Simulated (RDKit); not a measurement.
# C3H6S (SMILES C=C(C)S) at 3 levels

Wanted: a comparison of 3 runs (MMFF94, UFF, extended Hückel) of C3H6S. 

The calculation is run with RDKit 2026.09.1.

1 further run of the same task is left out (set aside as unsound or not needed).

## Step 1: The system as given

C3H6S: 10 atoms, total charge 0, spin state singlet. As SMILES, `C=C(C)S`. Geometry: relaxed at GFN2-xTB. This is one conformer, not always the lowest.

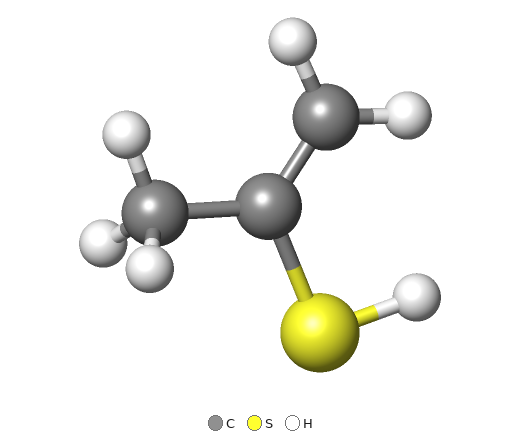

The structure, seen from a chosen angle (carbon grey, sulfur yellow, hydrogen white).

## Step 2: A single-point energy at MMFF94 (run 1)

The input, mol.xyz:

```xyz
10

C     -0.564160     1.198300    -0.009030
C      0.084140     0.055670    -0.172230
C      0.034070    -1.099290     0.772010
S      1.124050    -0.255030    -1.577530
H     -0.503880     2.008060    -0.715360
H     -1.186860     1.357690     0.854000
H     -0.352470    -1.982280     0.263590
H      1.035910    -1.334800     1.128840
H     -0.602120    -0.870890     1.622850
H      0.931330     0.922580    -2.167150
```

The input, ff.py:

```python
# MMFF94 energy with RDKit
import json
import numpy as np
from rdkit import Chem
from rdkit.Chem import AllChem
from rdkit.Chem import rdDetermineBonds

m = Chem.MolFromXYZFile("mol.xyz")
rdDetermineBonds.DetermineBonds(m, charge=0)
print("perceived SMILES:", Chem.MolToSmiles(Chem.RemoveHs(m)))
symbols = [a.GetSymbol() for a in m.GetAtoms()]
start = m.GetConformer().GetPositions().copy()

props = AllChem.MMFFGetMoleculeProperties(m, mmffVariant="MMFF94")
ff = AllChem.MMFFGetMoleculeForceField(m, props)
e = ff.CalcEnergy()
g = np.array(ff.CalcGrad()).reshape(-1, 3)
print(f"MMFF94 energy {e:.5f} kcal/mol, gradient norm {np.linalg.norm(g):.4f} kcal/mol/angstrom")
print("atom  type  charge   gradient")
for i, a in enumerate(symbols):
    print(f"{a:<2}{i + 1:<3} {props.GetMMFFAtomType(i):4d} {props.GetMMFFPartialCharge(i):8.4f}  " + " ".join(f"{c:9.4f}" for c in g[i]))
names = ["Bond", "Angle", "StretchBend", "Oop", "Torsion", "VdW", "Ele"]
terms = []
for name in names:
    for other in names:
        getattr(props, f"SetMMFF{other}Term")(other == name)
    terms.append(AllChem.MMFFGetMoleculeForceField(m, props).CalcEnergy())
    print(f"{name:<12} {terms[-1]:11.5f} kcal/mol")
json.dump(dict(symbols=symbols, start=start.tolist(), energy=e, gradient=g.tolist(), charges_other=[props.GetMMFFPartialCharge(i) for i in range(len(symbols))], atom_types=[str(props.GetMMFFAtomType(i)) for i in range(len(symbols))], energy_term_names=names, energy_terms=terms), open("results.json", "w"))
```

Command:

```console
python ff.py
```

Standard output:

```text
perceived SMILES: C=C(C)S
MMFF94 energy 4.12355 kcal/mol, gradient norm 50.8773 kcal/mol/angstrom
atom  type  charge   gradient
C 1      2  -0.3000     5.4714  -11.1285   -0.2872
C 2      2  -0.0372   -25.2744   29.8958   17.7012
C 3      1   0.1382     3.3007   -4.3384   -1.6120
S 4     15  -0.2810    10.5261  -10.5862   -8.5251
H 5      5   0.1500    -0.5508   -4.8293    4.2821
H 6      5   0.1500     4.4776   -1.6370   -5.7107
H 7      5   0.0000     4.1259    3.6497   -0.8430
H 8      5   0.0000    -2.7797    0.6766   -5.1835
H 9      5   0.0000     2.5233    2.2739   -5.6904
H 10    71   0.1800    -1.8201   -3.9765    5.8686
Bond             0.95920 kcal/mol
Angle            1.30608 kcal/mol
StretchBend     -0.50648 kcal/mol
Oop              0.00000 kcal/mol
Torsion         -1.46408 kcal/mol
VdW              4.00248 kcal/mol
Ele             -0.17366 kcal/mol
```

Wall time 0.2 s (1 thread of Intel Xeon Platinum 8488C (Sapphire Rapids), shared host).

## Step 3: The energy at UFF (run 2)

mol.xyz is that of step 2.

The input, ff.py:

```python
import json
import numpy as np
from rdkit import Chem
from rdkit.Chem import AllChem
from rdkit.Chem import rdDetermineBonds

mol = Chem.MolFromXYZFile("mol.xyz")
rdDetermineBonds.DetermineBonds(mol, charge=0)
print("perceived SMILES:", Chem.MolToSmiles(Chem.RemoveHs(mol)))
symbols = [a.GetSymbol() for a in mol.GetAtoms()]
start = mol.GetConformer().GetPositions().copy()

ff = AllChem.UFFGetMoleculeForceField(mol)
e = ff.CalcEnergy()
g = np.array(ff.CalcGrad()).reshape(-1, 3)
print(f"UFF energy {e:.5f} kcal/mol, gradient norm {np.linalg.norm(g):.4f} kcal/mol/angstrom")
json.dump(dict(symbols=symbols, start=start.tolist(), energy=e, gradient=g.tolist()), open("results.json", "w"))
```

Command:

```console
python ff.py
```

Standard output:

```text
perceived SMILES: C=C(C)S
UFF energy 15.61837 kcal/mol, gradient norm 69.9831 kcal/mol/angstrom
```

Run time: 0.22 s. Hardware: 1 thread of Intel Xeon Platinum 8488C (Sapphire Rapids), shared host.

## Step 4: Energy and one-electron properties at extended Hückel (run 3)

mol.xyz is that of step 3.

The input, run.py:

```python
import json
import numpy as np
from rdkit import Chem
from rdkit.Chem import AllChem
from rdkit.Chem import rdDetermineBonds
from rdkit.Chem import rdEHTTools

mol = Chem.MolFromXYZFile("mol.xyz")
symbols = [a.GetSymbol() for a in mol.GetAtoms()]
start = mol.GetConformer().GetPositions().copy()

ok, res = rdEHTTools.RunMol(mol, keepOverlapAndHamiltonianMatrices=True)
if not ok:
    raise RuntimeError("the extended Hueckel run failed")
eps = np.array(res.GetOrbitalEnergies())
nel = res.numElectrons
homo = (nel + 1) // 2 - 1
print(f"{res.numOrbitals} orbitals, {nel} valence electrons, sum of one-electron energies {res.totalEnergy:.4f} eV")
for i in range(max(0, homo - 3), min(len(eps), homo + 6)):
    print(f"{i + 1:4d} {eps[i]:10.4f} eV", "(HOMO)" if i == homo else "(LUMO)" if i == homo + 1 else "")
q = np.array(res.GetAtomicCharges())
print("Mulliken charges:", " ".join(f"{a}{i + 1}={c:+.3f}" for i, (a, c) in enumerate(zip(symbols, q))))
op = res.GetReducedOverlapPopulationMatrix()
pairs = [(k, i, op[i * (i + 1) // 2 + k]) for i in range(len(symbols)) for k in range(i) if abs(op[i * (i + 1) // 2 + k]) > 0.1]
print("reduced overlap populations above 0.1")
for k, i, p in pairs:
    print(f"  {symbols[k]}{k + 1}-{symbols[i]}{i + 1} {p:7.3f}")
json.dump(dict(symbols=symbols, start=start.tolist(), energy=res.totalEnergy * 23.060548, homo=eps[homo], lumo=eps[homo + 1] if homo + 1 < len(eps) else None, orbital_energies=eps.round(4).tolist(), charges_mulliken=q.tolist(), bond_orders=[[k + 1, i + 1, round(p, 4)] for k, i, p in pairs], nel=nel), open("results.json", "w"))
```

Command:

```console
python run.py
```

Standard output:

```text
22 orbitals, 24 valence electrons, sum of one-electron energies -407.7366 eV
   9   -13.5922 eV
  10   -13.1770 eV
  11   -12.1818 eV
  12   -10.9002 eV (HOMO)
  13    -7.3381 eV (LUMO)
  14    -0.5620 eV
  15     4.3623 eV
  16     5.4832 eV
  17     5.5752 eV
Mulliken charges: C1=-0.400 C2=+0.044 C3=-0.058 S4=+0.292 H5=+0.041 H6=+0.043 H7=+0.031 H8=+0.030 H9=+0.020 H10=-0.044
reduced overlap populations above 0.1
  C1-C2   1.258
  C2-C3   0.793
  C2-S4   0.811
  C1-H5   0.795
  C1-H6   0.795
  C3-H7   0.783
  C3-H8   0.784
  C3-H9   0.794
  S4-H10   0.732
```

It took 0.2 s on 1 thread of Intel Xeon Platinum 8488C (Sapphire Rapids), shared host.

Atomic charges (e):

```
atom  Mulliken
  C1    -0.400
  C2    +0.044
  C3    -0.058
  S4    +0.292
  H5    +0.041
  H6    +0.043
  H7    +0.031
  H8    +0.030
  H9    +0.020
 H10    -0.044
```

## Step 5: The series

```
run            level        task  energy (Eh)  largest force (eV/Å)  wall time
  1           MMFF94      energy     0.006571                 1.863      0.2 s
  2              UFF      energy     0.024889                 1.613     0.22 s
  3  extended Hückel  properties   -14.984044                     –      0.2 s
```

## Step 6: What came out

| quantity | value |
| --- | --- |
| run 3: sum of orbital energies | -14.98404 Eh |
| run 3: HOMO energy | -10.90 eV |
| run 3: LUMO energy | -7.34 eV |
| run 3: HOMO–LUMO gap | 3.56 eV |

Force-field and semi-empirical energies have zeros of their own, so their totals don't compare. All runs together took 0.62 s, the longest 0.22 s.
